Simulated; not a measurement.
# From PBEsol to G0W0: Ge2H (hydrogen-terminated (111) film, 4 layers), part 2 of 2

Aim: the quasiparticle gap of Ge2H (hydrogen-terminated (111) film, 4 layers), starting from PBEsol.

PBEsol, then G0W0 on it, plane waves, PAW. Known limits of the many-body steps: not at the basis limit; coarse mesh for a sheet; no spin-orbit coupling.

So far. Step 3 (The PBEsol band structure): The gap is direct, at Γ.

## Step 4: The quasiparticle correction

Now the one-shot GW correction: screening in the RPA, then the self-energy of the levels asked for. This step takes PAW set soft_1 files.

This step: G0W0 on PBEsol, plane waves, PAW; PAW set soft_1.

The input, input.yaml:

```yaml
crystal:
  lattice:
    - [4.000810168, 0.0, 0.0]
    - [-2.000405084, 3.4648032412, 0.0]
    - [0.0, 0.0, 37.4]
  atoms:
    - { symbol: Ge, position: [0.3333333333, 0.6666666667, 0.4465588869] }
    - { symbol: Ge, position: [0.0, 0.0, 0.4674390571] }
    - { symbol: Ge, position: [0.0, 0.0, 0.5325609429] }
    - { symbol: Ge, position: [0.6666666667, 0.3333333333, 0.5534411131] }
    - { symbol: H, position: [0.3333333333, 0.6666666667, 0.405070777] }
    - { symbol: H, position: [0.6666666667, 0.3333333333, 0.594929223] }
  periodic: [true, true, false]
kpoints:
  mp_grid: { grid: [6, 6, 1] }
hamiltonian:
  xc: pbesol
  pseudopotentials: { kind: paw, paw: { folder: soft_1 }, xc_functional: pbe }
scf:
  occupations: { method: fixed }
  convergence: { dr2_threshold: 1.0e-10 }
gw:
  n_empty_bands: 764
  ecut_chi: 75.0
  qp_bands: [v2, c2]
  qp_kpoints: band_edges
  screening: { model: contour_deformation }
```

Started as:

```bash
$ dft run input.yaml --threads 3 --pin off --max-ram 92160MiB --backend cuda --events-out ev --progress --plain --runs-dir out --devices 1 --max-vram 13GiB
```

Numbers of over 12 decimals in the logs are rounded to 6 here.

What it wrote:

```text
GPUs: using 1 of 1 available (devices: 1).
[...]
GPU FFT provider: cuFFT
GPU libraries: cuBLAS 13.8.2, cuFFT 12.4.0, cuSOLVER 12.3.4
Crystal: 6 atoms, lattice volume = 518.440 Å³
Basis set: ecut = 420 eV, 10229 PW (Γ)
Bands: 35, of which v1, the nominal top of the filled ones, is band 29 counted from 1 (28 counted from 0)
Symmetry: 12 space group operations
[...]
k-points: 7 of 36
[...]
GPU buffer pool allocated for 182250 grid points (all kernels)
[...]
SCF iter   1: F=—  HF=-17045.284914 eV  |F-HF|=—  |Δ(HF+E_count)|=         —  Δρ=2.21e-2  dr2=2.15e0  ethr=3.10e-3  ⟨swp⟩=6.1  Hψ=936  notcnv=0  defer=28
[...]
SCF iter  10: F=-17044.704455 eV  HF=-17044.704455 eV  |F-HF|=2.18e-11  |Δ(HF+E_count)|=   1.96e-9  Δρ=9.30e-8  dr2=4.44e-11  ethr=1.00e-12  ⟨swp⟩=16.6  Hψ=1613  notcnv=0
SCF 1 converged in 10 iterations: F = -17044.704455 eV  dr2 = 4.44e-11
[...]
the band table was solved once the SCF had ended and its energy, with any forces and stress, was formed, with the checks that follow a solve (1261 applications of the Hamiltonian). They found nothing against the state; the energy, forces and stress were not computed again (output.eigenvalues in the input reference)
[...]
G₀W₀ screening: q 1/7
[... further progress lines ...]
SCF converged after 10 iterations
Free energy (F): -17044.704455 eV
[...]
Internal energy: -17044.704455 eV  (E = F + TS)
E sigma→0 (E₀):  -17044.704455 eV
Fermi energy:    -4.542166 eV
[...]
--- Band table (eV; the first three rows and the last of 7) ---
  k-point 0: bands = [... 25 lower, -5.2811, -5.2811, -4.5422, -4.5422, -3.8312, -3.4838, -1.3398 (-1.3398°), -1.0521, ... 2 higher]
  k-point 1: bands = [... 25 lower, -6.6206, -6.1344, -5.8573, -5.0222, -2.4686, -2.4608, -1.2974 (-1.2974°), -0.7203 (-0.7203°), ... 2 higher]
  k-point 2: bands = [... 25 lower, -7.8786, -6.6174, -6.4705, -5.7406, -3.0475, -2.8085, -1.5373, -0.4944 (-0.4944°), ... 2 higher]
  k-point 6: bands = [... 25 lower, -8.6478, -7.6998, -7.6998, -6.7998, -1.4793, -1.4054, -1.4054, 1.0308, ... 2 higher]
  ° read free of the cell's end (the report's vacuum.weakly_bound_levels)
--- G₀W₀: contour deformation, 7 samples at zero and on the imaginary axis and 2 off it, 36 q-points, 764 empty bands' worth ---
  eigenvalues of the whole cell's RPA ε∞ on this k-mesh (on a slab, of 1 + 4πα/V) = 1.1773, 6.6979, 6.6979; static W/v taken at q = 0 is 0.364942
  bands read: the sum over 793 bands ends inside a degenerate multiplet in 1 slot, whose members it reads at an even weight; the widest, k=0: bands 793 to 794 (counted from 1) at 1/2 each
  gw.qp_kpoints: band_edges: 4 of 7 stored k-points solved, in 1 pass; an edge of the gap read off the rows below is read off those points alone
    valence top: of the k-points left out ik 4 came nearest to being solved in a further pass, in band 29 (counted from 1, as in the quasiparticle table): it holds the edge there only if its correction is more favourable than any solved in that band by at least 1.490 eV; those differ by 0.072 eV
    conduction bottom: of the k-points left out ik 5 came nearest to being solved in a further pass, in band 30 (counted from 1, as in the quasiparticle table): it holds the edge there only if its correction is more favourable than any solved in that band by at least 1.713 eV; those differ by 0.193 eV
  `?` marks the rows in doubt; gw_qp.tsv's column doubts and the gw_qp event give each row's grounds
    ik  band        ε_KS         Σx   Σc(E_QP)       V_xc       Z   E_QP_lin       E_QP  E_QP is
     0    28     -4.5422   -15.3405     0.7640   -14.2452  0.7160    -4.8805    -4.8736  root
     0    29     -4.5422   -15.3405     0.7640   -14.2452  0.7160    -4.8805    -4.8736  root
     0    30     -3.8312   -10.1990    -3.2792   -13.9511  0.7223    -3.3417    -3.3584  root
     0    31     -3.4838   -10.9075    -3.3862   -14.8837  0.7213    -2.8645    -2.8939  root
     1    28     -5.8573   -15.0745     1.2579   -13.4312  0.6979    -6.2577    -6.2427  root ?
     1    29     -5.0222   -15.1790     0.9133   -13.9144  0.7123    -5.3812    -5.3734  root
     1    30     -2.4686    -8.5083    -3.5836   -12.4573  0.7170    -2.0944    -2.1032  root
     1    31     -2.4608    -9.2841    -3.6432   -13.4137  0.7171    -1.9569    -1.9743  root
     2    28     -6.4705   -15.2572     1.7619   -12.9680  0.6983    -7.0192    -6.9978  root
     2    29     -5.7406   -15.1313     1.2296   -13.5129  0.7057    -6.1397    -6.1295  root
     2    30     -3.0475    -7.6814    -3.4752   -11.4466  0.7231    -2.7524    -2.7576  root
     2    31     -2.8085    -8.6893    -3.5666   -12.6806  0.7197    -2.3711    -2.3839  root
     3    28     -6.7357   -15.1359     1.8168   -12.7983  0.6959    -7.2775    -7.2565  root
     3    29     -6.0255   -15.1410     1.3611   -13.3769  0.7029    -6.4398    -6.4285  root
     3    30     -3.1638    -7.6666    -3.5146   -11.4611  0.7225    -2.8792    -2.8838  root
     3    31     -2.9949    -8.8446    -3.5078   -12.7727  0.7205    -2.5622    -2.5747  root
```

Wall time 61 s (1 × NVIDIA H100 80GB HBM3 (shared by 6 runs) with 3 threads of AMD EPYC 7R13 (Zen 3), shared host); peak memory 3 GiB.

This step gave:

| Quantity | Value |
| --- | --- |
| bands summed | 793 |
| plane waves in the screening matrix | 755 |
| q-points in the mesh | 36 |
| G0W0 gap on the mesh | 1.515 eV |
| k of the valence top | 0, 0, 0 |
| k of the conduction bottom | 0, 0, 0 |
| starting gap on the mesh | 0.7109 eV |
| Z at the valence top | 0.7160 |
| Z at the conduction bottom | 0.7223 |
| least direct G0W0 gap on the computed points | 1.515 eV |

The gap on the mesh goes from 0.71 eV to 1.52 eV, a correction of +0.80 eV. Between the two edge states, bare exchange in place of the xc potential would open the gap by 4.85 eV, and correlation takes back 4.04 eV.

Limits: finite bands, cutoff and mesh; coarse mesh for a sheet; no spin-orbit coupling. v1 is the top filled band, c1 the lowest empty one. Levels before and after the correction, in eV, zero at the valence-band top of each column:

```csv
,conduction bottom,valence top
Kohn-Sham,0.71,0.00
G0W0,1.52,0.00
```

```csv
,level,occupation,energy (eV)
Kohn-Sham,Γ v2-v1,2,0.000
Kohn-Sham,Γ c1,0,0.711
Kohn-Sham,Γ c2,0,1.058
G0W0,Γ v2-v1,2,0.000
G0W0,Γ c1,0,1.515
G0W0,Γ c2,0,1.980
```

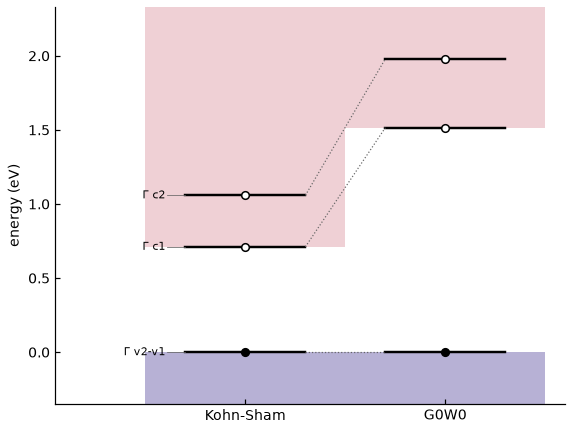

Levels before and after the correction. Shaded: valence and conduction bands. Filled marks are occupied levels, open marks empty ones.

How the two edges are built up, in eV (the quasiparticle level is the starting level plus Σx plus Σc less Vxc):

```csv
run,edge,start,Σx,Σc,Vxc,Z,QP
G0W0,valence top,-4.54,-15.34,0.76,-14.25,0.72,-4.87
G0W0,conduction bottom,-3.83,-10.20,-3.28,-13.95,0.72,-3.36
```

## Step 5: What spin-orbit coupling does to the gap

The many-body steps leave out spin-orbit coupling, so its effect is taken from a two-component run, with twice the bands.

This step: DFT, PBEsol with spin-orbit coupling, plane waves, PAW; PAW set soft_1.

input.yaml: that of step 4 with these lines changed.

```diff
@@ -15,13 +15,17 @@
   mp_grid: { grid: [6, 6, 1] }
+  band_path:
+    path: [[0.0, 0.0, 0.0], [0.5, 0.0, 0.0], [0.3333333333, 0.3333333333, 0.0]]
+    npoints: 1
 hamiltonian:
   xc: pbesol
-  pseudopotentials: { kind: paw, paw: { folder: soft_1 }, xc_functional: pbe }
+  pseudopotentials: { kind: paw_fr, paw: { folder: soft_1 }, xc_functional: pbe }
 scf:
-  occupations: { method: fixed }
-  convergence: { dr2_threshold: 1.0e-10 }
-gw:
-  n_empty_bands: 764
-  ecut_chi: 75.0
-  qp_bands: [v2, c2]
-  qp_kpoints: band_edges
-  screening: { model: contour_deformation }
+  occupations: { method: fermi_dirac, width: 0.02 }
+  n_extra_bands: 12
+magnetization:
+  noncollinear: true
+  spin_orbit: true
+output:
+  eigenvalues: true
+  forces: true
+  stress: true
```

What it wrote:

```text
[...]
GPUs: using 1 of 1 available (devices: 1).
[...]
non-collinear run that drives no moment, with spin-orbit: no starting moment large enough to seed its density (crystal.atoms[].spin), no starting occupations that ask for one, no magnetisation constraint and no magnetic field, so the semilocal B_xc is pinned to zero
[...]
GPU FFT provider: cuFFT
GPU libraries: cuBLAS 13.8.2, cuFFT 12.4.0, cuSOLVER 12.3.4
Crystal: 6 atoms, lattice volume = 518.440 Å³
Basis set: ecut = 420 eV, 10229 PW (Γ), exchange–correlation on 54×54×500 points (8 copies of the dense FFT grid, shifted against one another)
Bands: 70, of which v1, the nominal top of the filled ones, is band 58 counted from 1 (57 counted from 0)
Symmetry: 12 space group operations + 12 with time reversal
[...]
k-points: 7 of 36
Projection manifold: j_resolved (fully-relativistic pseudo-atomic orbitals)
[...]
GPU buffer pool allocated for 182250 grid points (all kernels)
[...]
SCF iter   1: F=—  HF=-17045.664415 eV  |F-HF|=—  |Δ(HF+E_count)|=         —  Δρ=2.22e-2  dr2=2.15e0  dr2_m=0.00e0 (ungated)  ethr=3.10e-3  |M|=0.00e0 ∫|m|=0.00e0 μB  |m|>n=0.0e0 m-floor=0.0e0 τ_xc=0.0e0  β_m=0.30  ⟨swp⟩=10.7  Hψ=1386  notcnv=0
[...]
spin=Noncollinear: Resta preconditioning applied to the charge; magnetization (m_x, m_y, m_z) channels mix plain (no charge-response kernel on spin).
[...]
site 0: m = (+0.0000, +0.0000, +0.0000) μB, |m| = 0.0000 μB  (R = 0.64 Å)
  site 1: m = (+0.0000, +0.0000, +0.0000) μB, |m| = 0.0000 μB  (R = 1.00 Å)
  site 2: m = (+0.0000, +0.0000, +0.0000) μB, |m| = 0.0000 μB  (R = 1.00 Å)
  site 3: m = (+0.0000, +0.0000, +0.0000) μB, |m| = 0.0000 μB  (R = 0.64 Å)
  site 4: m = (+0.0000, +0.0000, +0.0000) μB, |m| = 0.0000 μB  (R = 0.64 Å)
  site 5: m = (+0.0000, +0.0000, +0.0000) μB, |m| = 0.0000 μB  (R = 0.64 Å)
Free energy (F): -17045.080944 eV
[...]
Internal energy: -17045.080944 eV  (E = F + TS)
E sigma→0 (E₀):  -17045.080944 eV
Fermi energy:    -4.137365 eV
[...]
--- Forces (eV/Å), atoms counted from 1 ---
  atom   1  Ge     0.00000000    -0.00000000     0.00060360
  atom   2  Ge    -0.00000000     0.00000000     0.00842061
  atom   3  Ge     0.00000000    -0.00000000    -0.00842061
  atom   4  Ge     0.00000000     0.00000000    -0.00060360
  atom   5  H     -0.00000000     0.00000000    -0.00115844
  atom   6  H     -0.00000000    -0.00000000     0.00115844
  max |Σ_I F_I| component: 1.73e-18 eV/Å
--- 2D stress c σ (N/m, compression-positive) ---
        0.178846       0.000000       0.000000
        0.000000       0.178846       0.000000
        0.000000       0.000000       0.000000
  P = ½ c Tr σ = 0.1788 N/m
--- Band table (eV; the first three rows and the last of 7) ---
  k-point 0: bands = [... 54 lower, -4.6359, -4.6359, -4.4448, -4.4448, -3.8299, -3.8299, -3.4823, -3.4823, ... 8 higher]
  k-point 1: bands = [... 54 lower, -5.8550, -5.8550, -5.0191, -5.0191, -2.4687, -2.4687, -2.4611, -2.4611, ... 8 higher]
  k-point 2: bands = [... 54 lower, -6.4761, -6.4761, -5.7354, -5.7354, -3.0462, -3.0462, -2.8077, -2.8077, ... 8 higher]
  k-point 6: bands = [... 54 lower, -7.6938, -7.6938, -6.7993, -6.7993, -1.4829, -1.4829, -1.4044, -1.4044, ... 8 higher]
  ° read free of the cell's end (the report's vacuum.weakly_bound_levels)
[key lines of the parts left out:]
SCF converged after 9 iterations
Magnetization: |M| = 0.0000 μB,  M = (+0.0000, +0.0000, +0.0000) μB
```

Wall time 12 s (1 × NVIDIA H100 80GB HBM3 (shared by 6 runs) with 3 threads); peak memory 1.1 GiB; 11 s of CPU time.

This step gave:

```
gap                             : 0.6148 eV
valence top at                  : Γ
conduction bottom at            : Γ
least direct gap                : 0.6148 eV
cell height                     : 37.40 Å
thickness between outer atoms   : 7.101 Å
ionisation potential (top face) : 4.445 eV
electron affinity (top face)    : 3.830 eV
```

The gap stands −0.10 eV against PBEsol.

With spin-orbit coupling the PBEsol gap goes from 0.711 eV to 0.615 eV, a change of −0.096 eV, read at the same corners and edge points and on the mesh. Added to the G0W0 gap, 1.515 eV, it gives 1.419 eV.

## Step 6: Results

```json
{
 "PBEsol gap": "0.71 eV, direct",
 "G0W0 gap on the mesh": "1.52 eV, from k = Γ to k = Γ",
 "with the spin-orbit change": "1.42 eV",
 "GW settings": "6×6×1 mesh, 764 empty bands, screening to 75 eV, PAW set soft_1 files",
 "known limits": "not at the basis limit; coarse mesh for a sheet"
}
```

G0W0 changes the gap by +0.80 eV, from 0.71 eV to 1.52 eV on the mesh: the valence edge shifts by −0.33 eV and the conduction edge by +0.47 eV on the run's own scale; in a sheet such absolute shifts are far from their band limit. Z is 0.72 and 0.72 at the edges, as usual for well-defined quasiparticles. The GW step took 61 s, about 3.3 times the 18 s of the PBEsol step. The run is at finite bands, cutoff and mesh; with a second rung (338 bands and 41 eV gave 1.40 eV, 793 bands and 75 eV 1.52 eV), a line in one over the bands estimates the limit at 1.60 eV on this mesh. In a film the band edges may be surface states, so its gap need not approach the bulk's. At these cutoffs the gaps of films stand short of the band limit, often by tenths of an eV, while the trend with thickness is less touched. The mesh in the plane is coarse for a sheet; gap and any exciton binding can still move on denser ones.

[Paths, hosts, dates, memory and timing lines, banners, echoed tables and standing remarks are left out of the program output.]

[Logs are printed without paths, hosts, clocks, repeated set-up lines and the standing remarks that a program may print on its own settings, such as how far it seeks lower states.]

[Runs of the session that timed out or met a known fault of the program may be left out.]

[Cells called generated may have been cut or substituted from an entry of the Crystallography Open Database or the Materials Project.]

[Hosts, paths, dates, database ids (printed as entryN), source tags and the programs' standing remarks are cut or masked in the printed files.]
